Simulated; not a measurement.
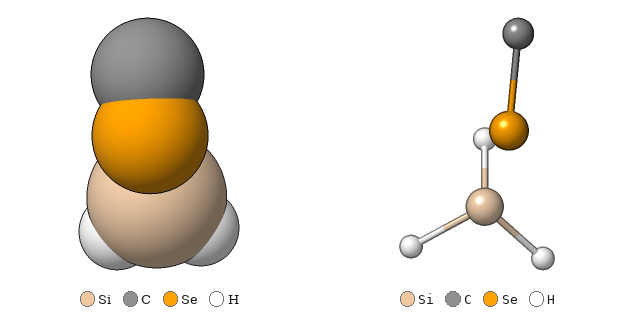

Two views of one molecule.

Charge −1, singlet. The geometry was computed by an optimisation with PBE-D4/def2-SVPD. No frequency run is at hand to confirm it as a minimum.

What does the picture show?

It has 6 atoms: 1 carbon, 3 hydrogen, 1 selenium and 1 silicon (CH3SeSi(-)). Judged by distances it falls into 2 fragments: SiH3, CSe. The point group is Cs. Coordination: 1 Si trigonal pyramidal.

Cost: the run behind this (6 atoms in its input) took 22 s (wall time) on 2 threads of Arm Neoverse V2. The host was shared with other jobs. The program was a development build.
